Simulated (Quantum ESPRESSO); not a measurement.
**Run report: WS, single-point calculation (part 1 of 2)**

WS (2 atoms in the cell), computed with Kohn-Sham DFT of a periodic cell, PBE, DFT+U, SSSP 1.3 efficiency PBE, no spin polarisation (Quantum ESPRESSO 7.5).

The structure was built on a prototype by a generator; it need not be a known phase.

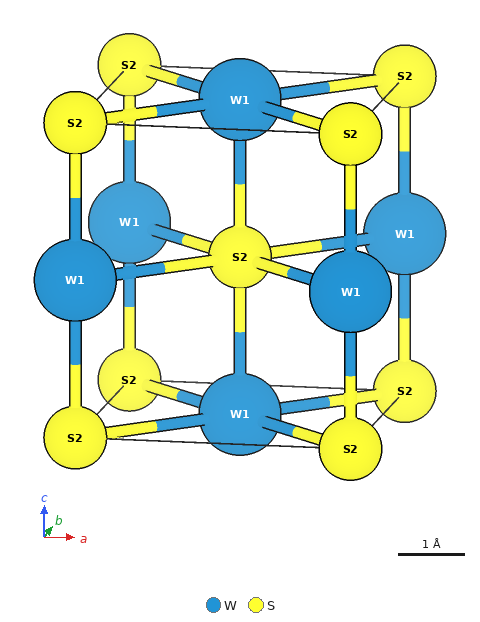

*The input geometry (ball-and-stick view of the cell 2 times as large as that of the calculation, set on its symmetry axes, seen slightly off an axis; atoms are numbered from 1 in the order of the input).*

Near neighbours in the crystal (not all of them lie inside the picture): W has 6 S at 2.47 to 3.05 Å; S has 6 W at 2.47 to 3.05 Å.

Input file:
```
&CONTROL
  calculation = 'scf'
  prefix = 'pwscf'
  outdir = './tmp'
  pseudo_dir = './pseudo'
  tprnfor = .true.
  tstress = .true.
  disk_io = 'nowf'
/
&SYSTEM
  ibrav = 0
  A = 3.92746182
  nat = 2
  ntyp = 2
  ecutwfc = 55
  ecutrho = 440
  nbnd = 19
  occupations = 'smearing'
  smearing = 'fd'
  degauss = 0.00367493
/
&ELECTRONS
  conv_thr = 4d-10
  electron_maxstep = 120
  mixing_beta = 0.3
/
ATOMIC_SPECIES
W    183.8400 W_pbe_v1.2.uspp.F.UPF
S     32.0600 s_pbe_v1.4.uspp.F.UPF
CELL_PARAMETERS alat
  -0.5490735159    0.5490735159    0.6301083609
   0.5490735159   -0.5490735159    0.6301083609
   0.5490735159    0.5490735159   -0.6301083609
ATOMIC_POSITIONS alat
W      0.0000000000    0.0000000000    0.6301083609
S      0.0000000000    0.0000000000    0.0000000000
K_POINTS automatic
9 9 9 0 0 0
HUBBARD {ortho-atomic}
U W-5d 2.0
```

Launched with:
```bash
OMP_NUM_THREADS=1 pw.x -in pw.in > pw.out
```

What the program printed:
```
This program is part of the open-source Quantum ESPRESSO suite
     for quantum simulation of materials; please cite
         "P. Giannozzi et al., J. Phys.:Condens. Matter 21 395502 (2009);
         "P. Giannozzi et al., J. Phys.:Condens. Matter 29 465901 (2017);
         "P. Giannozzi et al., J. Chem. Phys. 152 154105 (2020);
          URL
     in publications or presentations arising from this work. More details at

     Message from routine setup:
     using ibrav=0 with symmetry is DISCOURAGED, use correct ibrav instead

     G-vector sticks info
     --------------------
     sticks:   dense  smooth     PW     G-vecs:    dense   smooth      PW
     Sum        1885     945    287                48463    17151    2893

     Using Slab Decomposition

     bravais-lattice index     =            0
     lattice parameter (alat)  =       7.4218  a.u.
     unit-cell volume          =     310.6481 (a.u.)^3
     number of atoms/cell      =            2
     number of atomic types    =            2
     number of electrons       =        20.00
     number of Kohn-Sham states=           19
     kinetic-energy cutoff     =      55.0000  Ry
     charge density cutoff     =     440.0000  Ry
     scf convergence threshold =      4.0E-10
     mixing beta               =       0.3000
     number of iterations used =            8  plain     mixing
     Exchange-correlation=  SLA  PW   PBX  PBC
                           (   1   4   3   4   0   0   0)
     Hubbard projectors: ortho-atomic
     Hubbard parameters of DFT+U (Dudarev formulation) in eV:
     U(W-5d) =  2.0000

     Internal variables: lda_plus_u =T, lda_plus_u_kind = 0

     Internal variables: orbital_resolved =F, hub_pot_fix =F, apply_U = F

     celldm(1)=   7.421827  celldm(2)=   0.000000  celldm(3)=   0.000000
     celldm(4)=   0.000000  celldm(5)=   0.000000  celldm(6)=   0.000000

     crystal axes: (cart. coord. in units of alat)
               a(1) = (  -0.549074   0.549074   0.630108 )
               a(2) = (   0.549074  -0.549074   0.630108 )
               a(3) = (   0.549074   0.549074  -0.630108 )

     reciprocal axes: (cart. coord. in units 2 pi/alat)
               b(1) = ( -0.000000  0.910625  0.793514 )
               b(2) = (  0.910625 -0.000000  0.793514 )
               b(3) = (  0.910625  0.910625  0.000000 )

     PseudoPot. # 1 for W  read from file:
     W_pbe_v1.2.uspp.F.UPF
     Pseudo is Ultrasoft + core correction, Zval = 14.0
     Generated by new atomic code, or converted to UPF format
     Using radial grid of  923 points,  8 beta functions with:
                l(1) =   0
                l(2) =   0
                l(3) =   0
                l(4) =   1
                l(5) =   1
                l(6) =   2
                l(7) =   2
                l(8) =   3
     Q(r) pseudized with  6 coefficients,  rinner =    1.350   1.350   1.350
                                                       1.350   1.350   1.350
                                                       1.350

     PseudoPot. # 2 for S  read from file:
     s_pbe_v1.4.uspp.F.UPF
     Pseudo is Ultrasoft + core correction, Zval =  6.0
     Generated by new atomic code, or converted to UPF format
     Using radial grid of  907 points,  6 beta functions with:
                l(1) =   0
                l(2) =   0
                l(3) =   1
                l(4) =   1
                l(5) =   2
                l(6) =   2
     Q(r) pseudized with  8 coefficients,  rinner =    1.300   1.300   1.300
                                                       1.300   1.300

     atomic species   valence    mass     pseudopotential
     W                14.00   183.84000     W ( 1.00)
     S                 6.00    32.06000     S ( 1.00)

     16 Sym. Ops., with inversion, found

   Cartesian axes

     site n.     atom                  positions (alat units)
         1        W      tau(   1) = (   0.0000000   0.0000000   0.6301084  )
         2        S      tau(   2) = (   0.0000000   0.0000000   0.0000000  )

     number of k points=    75  Fermi-Dirac smearing, width (Ry)=  0.0037
                       cart. coord. in units 2pi/alat
        k(    1) = (   0.0000000   0.0000000   0.0000000), wk =   0.0027435
        k(    2) = (   0.1011805   0.1011805   0.0000000), wk =   0.0109739
        k(    3) = (   0.2023611   0.2023611   0.0000000), wk =   0.0109739
        k(    4) = (   0.3035416   0.3035416   0.0000000), wk =   0.0109739
        k(    5) = (   0.4047222   0.4047222   0.0000000), wk =   0.0109739
        k(    6) = (   0.1011805  -0.0000000   0.0881683), wk =   0.0219479
        k(    7) = (   0.2023611   0.1011805   0.0881683), wk =   0.0438957
        k(    8) = (   0.3035416   0.2023611   0.0881683), wk =   0.0438957
        k(    9) = (   0.4047222   0.3035416   0.0881683), wk =   0.0438957
        k(   10) = (   0.5059027   0.4047222   0.0881683), wk =   0.0219479
        k(   11) = (   0.2023611  -0.0000000   0.1763365), wk =   0.0219479
        k(   12) = (   0.3035416   0.1011805   0.1763365), wk =   0.0438957
        k(   13) = (   0.4047222   0.2023611   0.1763365), wk =   0.0438957
        k(   14) = (   0.5059027   0.3035416   0.1763365), wk =   0.0438957
        k(   15) = (   0.1011805  -0.1011805   0.1763365), wk =   0.0219479
        k(   16) = (   0.3035416  -0.0000000   0.2645048), wk =   0.0219479
        k(   17) = (   0.4047222   0.1011805   0.2645048), wk =   0.0438957
        k(   18) = (   0.5059027   0.2023611   0.2645048), wk =   0.0438957
        k(   19) = (   0.6070832   0.3035416   0.2645048), wk =   0.0219479
        k(   20) = (   0.1011805  -0.2023611   0.2645048), wk =   0.0438957
        k(   21) = (   0.4047222  -0.0000000   0.3526730), wk =   0.0219479
        k(   22) = (   0.5059027   0.1011805   0.3526730), wk =   0.0438957
        k(   23) = (   0.6070832   0.2023611   0.3526730), wk =   0.0438957
        k(   24) = (   0.1011805  -0.3035416   0.3526730), wk =   0.0438957
        k(   25) = (   0.2023611  -0.2023611   0.3526730), wk =   0.0219479
        k(   26) = (   0.2023611   0.2023611   0.1763365), wk =   0.0219479
        k(   27) = (   0.3035416   0.3035416   0.1763365), wk =   0.0219479
        k(   28) = (   0.4047222   0.4047222   0.1763365), wk =   0.0219479
        k(   29) = (  -0.0000000  -0.0000000   0.1763365), wk =   0.0054870
        k(   30) = (   0.3035416   0.2023611   0.2645048), wk =   0.0438957
        k(   31) = (   0.4047222   0.3035416   0.2645048), wk =   0.0438957
        k(   32) = (   0.5059027   0.4047222   0.2645048), wk =   0.0219479
        k(   33) = (   0.0000000  -0.1011805   0.2645048), wk =   0.0219479
        k(   34) = (   0.4047222   0.2023611   0.3526730), wk =   0.0438957
        k(   35) = (   0.5059027   0.3035416   0.3526730), wk =   0.0438957
        k(   36) = (  -0.0000000  -0.2023611   0.3526730), wk =   0.0219479
        k(   37) = (   0.1011805  -0.1011805   0.3526730), wk =   0.0219479
        k(   38) = (   0.6070832   0.3035416   0.4408413), wk =   0.0219479
        k(   39) = (   0.0000000  -0.3035416   0.4408413), wk =   0.0219479
        k(   40) = (   0.1011805  -0.2023611   0.4408413), wk =   0.0438957
        k(   41) = (  -0.0000000   0.5059027  -0.2645048), wk =   0.0219479
        k(   42) = (  -0.8094443  -0.3035416  -0.2645048), wk =   0.0438957
        k(   43) = (  -0.7082638  -0.2023611  -0.2645048), wk =   0.0219479
        k(   44) = (  -0.0000000   0.4047222  -0.1763365), wk =   0.0219479
        k(   45) = (   0.1011805   0.5059027  -0.1763365), wk =   0.0438957
        k(   46) = (  -0.7082638  -0.3035416  -0.1763365), wk =   0.0438957
        k(   47) = (  -0.0000000   0.3035416  -0.0881683), wk =   0.0219479
        k(   48) = (   0.1011805   0.4047222  -0.0881683), wk =   0.0438957
        k(   49) = (   0.2023611   0.5059027  -0.0881683), wk =   0.0438957
        k(   50) = (  -0.6070832  -0.3035416  -0.0881683), wk =   0.0219479
        k(   51) = (  -0.0000000   0.2023611  -0.0000000), wk =   0.0109739
        k(   52) = (   0.1011805   0.3035416  -0.0000000), wk =   0.0219479
        k(   53) = (   0.2023611   0.4047222  -0.0000000), wk =   0.0219479
        k(   54) = (   0.3035416   0.5059027  -0.0000000), wk =   0.0219479
        k(   55) = (   0.4047222   0.4047222   0.3526730), wk =   0.0219479
        k(   56) = (   0.0000000   0.0000000   0.3526730), wk =   0.0054870
        k(   57) = (  -0.0000000  -0.1011805   0.4408413), wk =   0.0219479
        k(   58) = (   0.0000000  -0.2023611   0.5290095), wk =   0.0219479
        k(   59) = (   0.1011805  -0.1011805   0.5290095), wk =   0.0219479
        k(   60) = (  -0.0000000   0.6070832  -0.1763365), wk =   0.0219479
        k(   61) = (  -0.8094443  -0.2023611  -0.1763365), wk =   0.0438957
        k(   62) = (  -0.0000000   0.5059027  -0.0881683), wk =   0.0219479
        k(   63) = (   0.1011805   0.6070832  -0.0881683), wk =   0.0438957
        k(   64) = (  -0.7082638  -0.2023611  -0.0881683), wk =   0.0219479
        k(   65) = (  -0.0000000   0.4047222  -0.0000000), wk =   0.0109739
        k(   66) = (   0.1011805   0.5059027  -0.0000000), wk =   0.0219479
        k(   67) = (   0.2023611   0.6070832  -0.0000000), wk =   0.0219479
        k(   68) = (  -0.0000000  -0.0000000   0.5290095), wk =   0.0054870
        k(   69) = (   0.0000000  -0.1011805   0.6171778), wk =   0.0219479
        k(   70) = (  -0.0000000   0.7082638  -0.0881683), wk =   0.0219479
        k(   71) = (  -0.8094443  -0.1011805  -0.0881683), wk =   0.0219479
        k(   72) = (  -0.0000000   0.6070832  -0.0000000), wk =   0.0109739
        k(   73) = (   0.1011805   0.7082638  -0.0000000), wk =   0.0219479
        k(   74) = (   0.0000000   0.0000000   0.7053461), wk =   0.0054870
        k(   75) = (  -0.0000000   0.8094443  -0.0000000), wk =   0.0109739

     Dense  grid:    48463 G-vectors     FFT dimensions: (  50,  50,  50)

     Smooth grid:    17151 G-vectors     FFT dimensions: (  36,  36,  36)

     Initial potential from superposition of free atoms

     starting charge      19.8996, renormalised to      20.0000

     negative rho (up, down):  6.296E-02 0.000E+00

     STARTING HUBBARD OCCUPATIONS:

     =================== HUBBARD OCCUPATIONS ===================
     ------------------------ ATOM    1 ------------------------
     Tr[ns(  1)] =   3.90000
     eigenvalues:
       0.390  0.390  0.390  0.390  0.390
     eigenvectors (columns):
       1.000  0.000  0.000  0.000  0.000
       0.000  1.000  0.000  0.000  0.000
       0.000  0.000  1.000  0.000  0.000
       0.000  0.000  0.000  1.000  0.000
       0.000  0.000  0.000  0.000  1.000
     occupation matrix ns (before diag.):
       0.390  0.000  0.000  0.000  0.000
       0.000  0.390  0.000  0.000  0.000
       0.000  0.000  0.390  0.000  0.000
       0.000  0.000  0.000  0.390  0.000
       0.000  0.000  0.000  0.000  0.390

     Number of occupied Hubbard levels =    3.9000

     Atomic wfc used for Hubbard projectors are orthogonalized

     Starting wfcs are   17 randomized atomic wfcs +    2 random wfcs

     Self-consistent Calculation

     iteration #  1     ecut=    55.00 Ry     beta= 0.30
     Davidson diagonalization with overlap
     ethr =  1.00E-02,  avg # of iterations =  5.0

     =================== HUBBARD OCCUPATIONS ===================
     ------------------------ ATOM    1 ------------------------
     Tr[ns(  1)] =   4.41262
     eigenvalues:
       0.347  0.403  0.484  0.486  0.486
     eigenvectors (columns):
      -0.000  1.000 -0.000 -0.000  0.000
      -0.000  0.000  0.000  0.332 -0.943
      -0.000  0.000  0.000  0.943  0.332
       0.000 -0.000 -1.000  0.000 -0.000
       1.000  0.000  0.000  0.000  0.000
     occupation matrix ns (before diag.):
       0.403 -0.000 -0.000  0.000  0.000
      -0.000  0.486 -0.000  0.000  0.000
      -0.000 -0.000  0.486  0.000  0.000
       0.000  0.000  0.000  0.484 -0.000
       0.000  0.000  0.000 -0.000  0.347

     Number of occupied Hubbard levels =    4.4126

     Threshold (ethr) on eigenvalues was too large:
     Diagonalizing with lowered threshold

     Davidson diagonalization with overlap
     ethr =  4.67E-04,  avg # of iterations =  1.5

     negative rho (up, down):  6.406E-02 0.000E+00

     total energy              =    -182.78788894 Ry
     estimated scf accuracy    <       0.09413267 Ry

     iteration #  2     ecut=    55.00 Ry     beta= 0.30
     Davidson diagonalization with overlap
     ethr =  4.71E-04,  avg # of iterations =  1.9

     negative rho (up, down):  6.512E-02 0.000E+00

     total energy              =    -182.81117568 Ry
     estimated scf accuracy    <       0.01797567 Ry

     iteration #  3     ecut=    55.00 Ry     beta= 0.30
     Davidson diagonalization with overlap
     ethr =  8.99E-05,  avg # of iterations =  1.9

     negative rho (up, down):  6.679E-02 0.000E+00

     total energy              =    -182.81381457 Ry
     estimated scf accuracy    <       0.00728630 Ry

     iteration #  4     ecut=    55.00 Ry     beta= 0.30
     Davidson diagonalization with overlap
     ethr =  3.64E-05,  avg # of iterations =  1.2

     negative rho (up, down):  6.752E-02 0.000E+00

     total energy              =    -182.81736788 Ry
     estimated scf accuracy    <       0.00516957 Ry

     iteration #  5     ecut=    55.00 Ry     beta= 0.30
     Davidson diagonalization with overlap
     ethr =  2.58E-05,  avg # of iterations =  1.1

     negative rho (up, down):  6.874E-02 0.000E+00

     total energy              =    -182.81650317 Ry
     estimated scf accuracy    <       0.00385607 Ry

     iteration #  6     ecut=    55.00 Ry     beta= 0.30
     Davidson diagonalization with overlap
     ethr =  1.93E-05,  avg # of iterations =  2.4

     negative rho (up, down):  6.795E-02 0.000E+00

     total energy              =    -182.81991426 Ry
     estimated scf accuracy    <       0.00157187 Ry

     iteration #  7     ecut=    55.00 Ry     beta= 0.30
     Davidson diagonalization with overlap
     ethr =  7.86E-06,  avg # of iterations =  2.3

     negative rho (up, down):  6.799E-02 0.000E+00

     total energy              =    -182.82316314 Ry
     estimated scf accuracy    <       0.00256270 Ry

     iteration #  8     ecut=    55.00 Ry     beta= 0.30
     Davidson diagonalization with overlap
     ethr =  7.86E-06,  avg # of iterations =  1.7

     negative rho (up, down):  6.796E-02 0.000E+00

     total energy              =    -182.82458028 Ry
     estimated scf accuracy    <       0.00025882 Ry

     iteration #  9     ecut=    55.00 Ry     beta= 0.30
     Davidson diagonalization with overlap
     ethr =  1.29E-06,  avg # of iterations =  2.0

     negative rho (up, down):  6.797E-02 0.000E+00

     total energy              =    -182.82461724 Ry
     estimated scf accuracy    <       0.00000200 Ry

     iteration # 10     ecut=    55.00 Ry     beta= 0.30
     Davidson diagonalization with overlap
     ethr =  1.00E-08,  avg # of iterations =  4.0

     negative rho (up, down):  6.794E-02 0.000E+00

     total energy              =    -182.82463695 Ry
     estimated scf accuracy    <       0.00005806 Ry

     iteration # 11     ecut=    55.00 Ry     beta= 0.30
     Davidson diagonalization with overlap
     ethr =  1.00E-08,  avg # of iterations =  2.4

     negative rho (up, down):  6.793E-02 0.000E+00

     total energy              =    -182.82465573 Ry
     estimated scf accuracy    <       0.00000188 Ry

     iteration # 12     ecut=    55.00 Ry     beta= 0.30
     Davidson diagonalization with overlap
     ethr =  9.42E-09,  avg # of iterations =  1.0

     negative rho (up, down):  6.792E-02 0.000E+00

     total energy              =    -182.82465603 Ry
     estimated scf accuracy    <       0.00000110 Ry

     iteration # 13     ecut=    55.00 Ry     beta= 0.30
     Davidson diagonalization with overlap
     ethr =  5.52E-09,  avg # of iterations =  1.0

     negative rho (up, down):  6.792E-02 0.000E+00

     total energy              =    -182.82465616 Ry
     estimated scf accuracy    <       0.00000008 Ry

     iteration # 14     ecut=    55.00 Ry     beta= 0.30
     Davidson diagonalization with overlap
     ethr =  3.99E-10,  avg # of iterations =  1.1

     negative rho (up, down):  6.792E-02 0.000E+00

     total energy              =    -182.82465618 Ry
     estimated scf accuracy    <       0.00000003 Ry

     iteration # 15     ecut=    55.00 Ry     beta= 0.30
     Davidson diagonalization with overlap
     ethr =  1.28E-10,  avg # of iterations =  1.3

     negative rho (up, down):  6.792E-02 0.000E+00

     total energy              =    -182.82465618 Ry
     estimated scf accuracy    <          3.4E-09 Ry

     iteration # 16     ecut=    55.00 Ry     beta= 0.30
     Davidson diagonalization with overlap
     ethr =  1.71E-11,  avg # of iterations =  3.3

     negative rho (up, down):  6.792E-02 0.000E+00

     total energy              =    -182.82465618 Ry
     estimated scf accuracy    <          2.7E-09 Ry

     iteration # 17     ecut=    55.00 Ry     beta= 0.30
     Davidson diagonalization with overlap
     ethr =  1.33E-11,  avg # of iterations =  1.0

     negative rho (up, down):  6.792E-02 0.000E+00

     End of self-consistent calculation

     =================== HUBBARD OCCUPATIONS ===================
     ------------------------ ATOM    1 ------------------------
     Tr[ns(  1)] =   4.81658
     eigenvalues:
       0.189  0.373  0.444  0.444  0.959
     eigenvectors (columns):
      -0.000 -1.000  0.000  0.000 -0.000
      -0.000 -0.000 -0.348 -0.938 -0.000
      -0.000 -0.000 -0.938  0.348 -0.000
       0.000  0.000  0.000  0.000 -1.000
       1.000 -0.000 -0.000 -0.000  0.000
     occupation matrix ns (before diag.):
       0.373 -0.000 -0.000  0.000  0.000
      -0.000  0.444 -0.000  0.000  0.000
      -0.000 -0.000  0.444  0.000  0.000
       0.000  0.000  0.000  0.959 -0.000
       0.000  0.000  0.000 -0.000  0.189

     Number of occupied Hubbard levels =    4.8166

          k = 0.0000 0.0000 0.0000 (  2163 PWs)   bands (ev):

   -64.3602 -28.8852 -28.2946 -28.2946  -4.2503   7.0982   7.6969   7.6969
     8.5955   8.8405   8.8405   9.4179  10.0830  11.4328  19.4023  20.2696
    21.1219  21.1219  21.6426

          k = 0.1012 0.1012 0.0000 (  2137 PWs)   bands (ev):

   -64.3601 -28.8865 -28.2974 -28.2948  -4.1717   6.6204   6.9211   7.5683
     8.7404   9.1757   9.2755   9.6464  10.7428  11.6861  18.6852  19.2123
    19.5287  21.3281  21.9875

          k = 0.2024 0.2024 0.0000 (  2146 PWs)   bands (ev):

   -64.3598 -28.8898 -28.3044 -28.2952  -3.9753   5.6000   6.6341   7.3824
     8.5026   9.6018   9.8668  10.0175  11.3442  12.9622  16.1755  18.4459
    19.7547  20.8360  22.9193

          k = 0.3035 0.3035 0.0000 (  2134 PWs)   bands (ev):
```

Timing: the PBE+U single point behind this (2 atoms in its input) took 93 s on one thread of Arm Neoverse V2. The host was shared with other jobs.
